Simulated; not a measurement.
CH6ClNSi: several calculations on one system

## 1. Relaxation

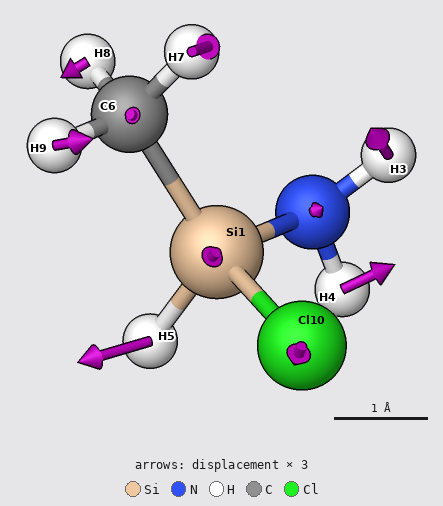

A relaxation of CH6ClNSi. The starting structure is drawn; purple arrows show the displacements, magnified 3 times. The two geometries are superimposed by the best rigid fit.

Style: ball-and-stick. Shown from a free direction.

The run was meant to prepare an end point of a later path (reaction) calculation, from a guessed geometry; whether the relaxed structure still is that end point isn't judged here.

The calculation used RKS BLYP/cc-pVDZ. Set-up: no spin polarisation; force threshold 0.03 eV/Å; at most 50 steps.

Which element moves most?

Answer. Hydrogen: up to 0.31 Å, against 0.13 Å for chlorine.

What did the optimiser do to the structure, and how much energy did it gain?

Answer. The largest move after the best rigid fit is that of an H atom, 0.31 Å. Largest moves by element: H 0.31 Å, Cl 0.13 Å, Si 0.11 Å, C 0.06 Å, N 0.06 Å. Near-neighbour distances that change, for instance: H–Si 1.461 → 1.499 Å, N–Si 1.782 → 1.754 Å, Cl–Si 2.143 → 2.155 Å, C–Si 1.884 → 1.889 Å. Bond angles that change, for instance: N–Si–H 89.8° → 106.9°, H–Si–C 118.7° → 113.5°, H–Si–Cl 110.1° → 105.2°. After 5 accepted moves (6 points after the start) the energy has fallen by 20.9 kJ/mol. Largest force component: 1.2 eV/Å at the start, 0.023 eV/Å at the end. The line search rejected the trial step at point 3 of the run, counted from 0. The run took 6 s on 2 threads of AMD EPYC 9R45 96-Core Processor (Zen 5), on a shared host, peak memory 0.17 GiB.

## 2. Relaxation

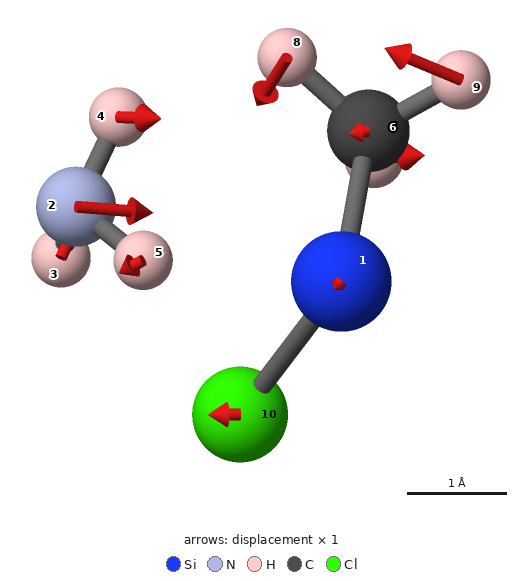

This is a relaxation of CH$_{6}$ClNSi. The starting structure is drawn; red arrows show the displacements, at their true length. The two geometries are superimposed by the best rigid fit.

A ball-and-stick model, seen from a free direction.

The run was meant to prepare an end point of a later path (reaction) calculation, from a guessed geometry; whether the relaxed structure still is that end point isn't judged here.

Computed with RKS BLYP/cc-pVDZ.

The input:
```yaml
crystal:
  periodic: [false, false, false]
  atoms:
    - { symbol: Si, position_ang: [0.207507, -0.040036, -0.886168] }
    - { symbol: "N", position_ang: [1.453748, -0.113923, 1.864724] }
    - { symbol: H, position_ang: [0.55773, -0.619105, 1.894366] }
    - { symbol: H, position_ang: [1.262841, 0.88527, 1.713631] }
    - { symbol: H, position_ang: [1.990527, -0.46642, 1.04297] }
    - { symbol: C, position_ang: [-0.910542, 1.545525, -0.684321] }
    - { symbol: H, position_ang: [-1.993403, 1.335217, -0.782477] }
    - { symbol: H, position_ang: [-0.74752, 2.021097, 0.309303] }
    - { symbol: H, position_ang: [-0.599516, 2.291269, -1.448683] }
    - { symbol: Cl, position_ang: [-1.222573, -1.565694, -0.235445] }
basis:
  gaussian: { orbitals: cc-pVDZ }
hamiltonian:
  xc: blyp
relax:
  f_tol: 0.03
  max_steps: 50
```

Run as
```bash
dft run input.yaml --threads 2 --pin off --max-ram 3072MiB --backend cpu --events-out ev --progress --plain --runs-dir out
```

### What happened in the run?

H9 moves most after the best rigid fit: 0.91 Å. By element the largest moves are H 0.91 Å, N 0.84 Å, Cl 0.33 Å, C 0.21 Å, Si 0.12 Å. Near-neighbour distances that change, for instance: Si1–N2 3.021 → 2.149 Å, Si1–Cl10 2.190 → 2.246 Å, N2–H5 1.043 → 1.032 Å, Si1–C6 1.951 → 1.958 Å. Among the angles between lasting bonds that change: Si1–C6–H7 113.4° → 108.1°, Si1–C6–H8 110.8° → 115.4°, H7–C6–H9 109.9° → 106.5°. Among other motions, groups turn about Si1–C6 by about 50°. The energy falls by 0.736 eV in 25 accepted moves (31 points after the start). The largest force component goes from 0.48 to 0.023 eV/Å. The line search rejected the trial steps at points 1, 9, 16, 19, 28, 30 of the run, counted from 0. The forces were under the threshold at step 20 (counted from 0), but the run went on from there. Cost: 24 s on 2 threads of AMD EPYC 9R45 96-Core Processor (Zen 5), with other jobs on the host, peak memory 0.17 GiB.

Limits of the set-up: the start holds two separate molecules, 2.7 Å apart at their closest, whose relative position is a soft coordinate and is computed without a dispersion correction.

## 3. Path

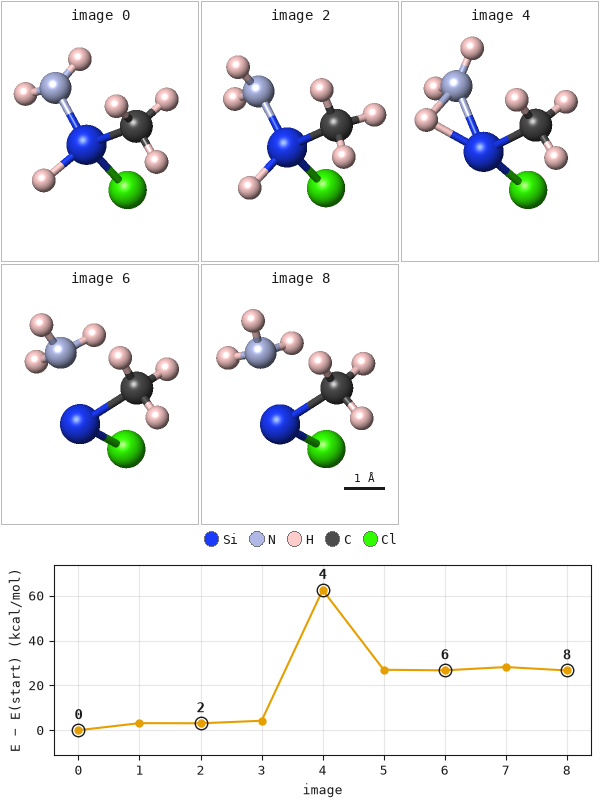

NEB run on CH$_{6}$ClNSi. Images are numbered from 0 (start) to 8 (end). A ball-and-stick model, seen from a free direction.

All numbers below come from RKS BLYP/cc-pVDZ. Run with 7 movable images; climbing image; force threshold 0.05 eV/Å; iteration limit 60; starting path through a guess of the saddle point.

Describe the mechanism and the energy profile.

The path has more than one stage, and so few images may leave a stage unresolved. Breaking: H–Si (1.50 → 2.70 Å). Forming: H–N (2.62 → 1.03 Å). Forward barrier 62.5 kcal/mol, backward barrier 35.9 kcal/mol, with image 4 at the top; the reaction energy is +26.7 kcal/mol. The band converged in 25 iterations. The largest component of the band force went from 8.2 to 0.025 eV/Å. The climbing image converged on the top of the path. Its vibrational analysis gives one imaginary mode (1358i cm⁻¹), as a transition state must have.
